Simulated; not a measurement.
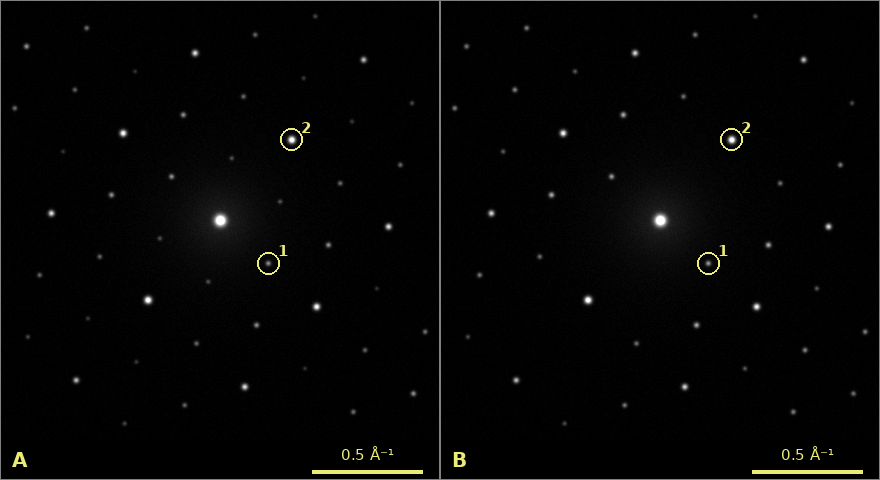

Kinematic electron diffraction patterns (300 kV, B = 0.5 Å², same scale) along [011] of the run's own cell, for the start and the end of one relaxation of RbReSe2 with DFT, PAW plane waves, pbe. k mesh 7×7×7. The start is a generated model structure, and the relaxation ends in the nearest stationary point of its symmetry, not necessarily the ground state. Spot 1 is -1 1 -1 and spot 2 is -1 -1 1 in both.

Start structure:

```yaml
crystal:
  lattice:
    - [4.07509, 0.00000, 0.00000]
    - [-2.03754, 3.52913, 0.00000]
    - [0.00000, -2.35275, 7.69334]
  atoms:
    - { symbol: Re, position: [0.50000, 0.00000, 0.50000] }
    - { symbol: Se, position: [0.23110, 0.46220, 0.69330] }
    - { symbol: Se, position: [0.76890, 0.53780, 0.30670] }
    - { symbol: Rb, position: [0.00000, 0.00000, 0.00000] }
```

Question: Which pattern belongs to the start structure, and which to the relaxed one?

Answer: A is the start: its cell gives d(1) = 3.375 Å, d(2) = 2.038 Å and an angle of 90.0°. The spot positions hardly differ, so the intensities decide: those computed from the start structure match A, and B is the relaxed structure.

Question: Name reflections whose intensity changes strongly on relaxation.

Answer: 1 -2 2 goes from 6.9 to 12 % of the strongest spot.

Question: What did the relaxation do to the structure and the energy?

Answer: The cell was held fixed; with the mean shift removed, the atoms moved by up to 0.31 Å relative to the cell; the space group stayed R-3m (No. 166); the free energy fell by 180 meV an atom.

Time and hardware: the run behind this (4 atoms in its input) needed 38 s of wall time on 2 threads of Arm Neoverse V2, with a peak memory of 0.49 GiB. Launch command: `dft run input.yaml --threads 2 --pin off --max-ram 3584MiB --backend cpu --events-out ev --progress --plain --runs-dir out`. The host was shared, and the program was a development build.
